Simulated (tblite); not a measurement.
**Frequency calculation of C6H12Ge (charge +1)**

C6H12Ge, charge +1, multiplicity 2, SMILES C[C]=[C+][Ge]([CH3])([CH3])[CH3], computed with GFN2-xTB harmonic vibrations, gas phase (tblite 0.8.0).

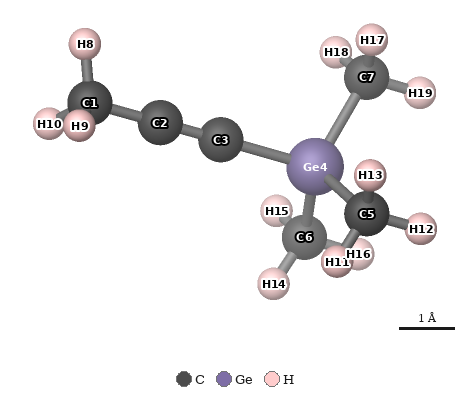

**Figure 1.** The structure as given in the input (ball-and-stick view, seen at a tilt; atoms are numbered from 1 in the order of the input). Sticks mark near contacts.

Input file
```
{"job": {"kind": "ir", "xc": "GFN2-xTB", "basis": "xTB"}, "charge": 1, "multiplicity": 2}
C      3.699965     0.198936    -0.268609
C      2.284793     0.128988    -0.173396
C      1.066588     0.067247    -0.085635
Ge    -0.829601    -0.035880     0.047845
C     -1.478981    -1.363139    -1.309459
C     -1.300431    -0.657644     1.902854
C     -1.589872     1.791205    -0.279681
H      4.005302     1.171129    -0.662208
H      4.074205    -0.583431    -0.932764
H      4.149945     0.065105     0.718066
H     -1.041016    -2.335492    -1.102105
H     -2.561688    -1.422286    -1.244586
H     -1.183709    -1.029083    -2.300259
H     -0.830544    -1.619899     2.085051
H     -0.944437     0.074514     2.622006
H     -2.380776    -0.750303     1.967282
H     -1.325347     2.111385    -1.283674
H     -1.183360     2.487255     0.448717
H     -2.670254     1.738396    -0.179293
```

The first line tells a small driver script what to run in tblite; the rest is the geometry in Å.

Command:
```bash
OMP_NUM_THREADS=1 python <driver script> task.json out
```

Output
```
mode    cm-1     km/mol
  1     -22.5     25.39
  2      20.0     18.25
  3      25.5      3.98
  4      68.1      0.21
  5      69.3      0.13
  6      97.1      0.05
  7     118.1      0.06
  8     121.5      0.06
  9     139.5      2.57
 10     180.4      2.95
 11     184.0      2.84
 12     346.5      0.27
 13     349.0      0.19
 14     387.7      1.78
 15     454.0     31.04
 16     459.9     35.37
 17     488.6      7.15
 18     677.1     28.60
 19     680.2     22.22
 20     697.5      0.15
 21     720.0      1.29
 22     723.6      3.02
 23     760.8      5.82
 24     936.4     94.82
 25     940.0     97.22
 26    1088.2     48.44
 27    1172.5    245.93
 28    1175.7    249.62
 29    1257.7    116.69
 30    1312.0     73.73
 31    1313.3     74.75
 32    1349.3    168.09
 33    1381.7      1.23
 34    1382.9      0.10
 35    1384.7      3.28
 36    1387.3     21.13
 37    1387.5     19.50
 38    1391.3     15.10
 39    2185.7    958.81
 40    2972.0     15.16
 41    2975.5     11.85
 42    2983.2    139.90
 43    3005.3     10.81
 44    3005.7     10.10
 45    3009.6     34.32
 46    3023.2      0.10
 47    3025.8      2.41
 48    3026.4      0.26
 49    3027.4      0.26
 50    3028.3      1.84
 51    3029.7      0.87
ZPE 388.483  H(298)-E 427.146  G(298)-E 285.108 kJ/mol  S 476.40 J/(mol K)
```

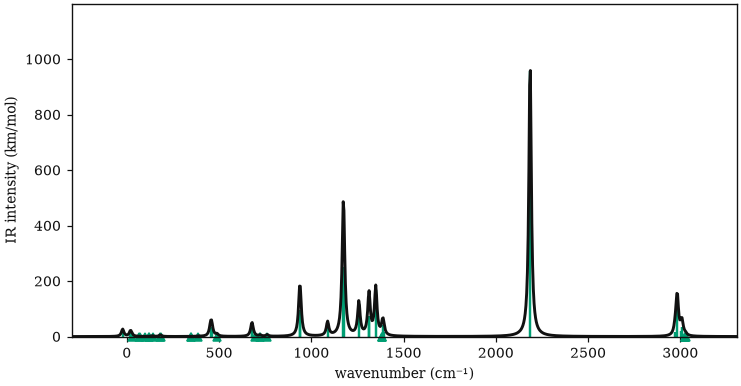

**Figure 2.** Harmonic infrared spectrum, unscaled: sticks (degenerate modes added up, dark ones marked on the axis) with a Lorentzian envelope of 16 cm⁻¹ full width, scaled to the tallest stick; imaginary modes are drawn at negative wavenumbers. 51 modes from 22i to 3030 cm⁻¹, 1 imaginary beyond 8i (22i cm⁻¹): not a clean minimum; so soft a mode can be a shallow saddle, an incomplete relaxation or noise of the force constants. The strongest line is at 2186 cm⁻¹ (959 km/mol).

Key numbers

| quantity | value |
| --- | --- |
| outcome | converged |
| total energy | −553.1991 eV |
| zero-point energy | 92.8490 kcal/mol |
| hardware | 1 CPU thread, shared host |
| wall time | 1.4 s |
| peak memory | 0.19 GiB |

Hardware: one thread of Arm Neoverse N1. The machine was shared with other jobs.
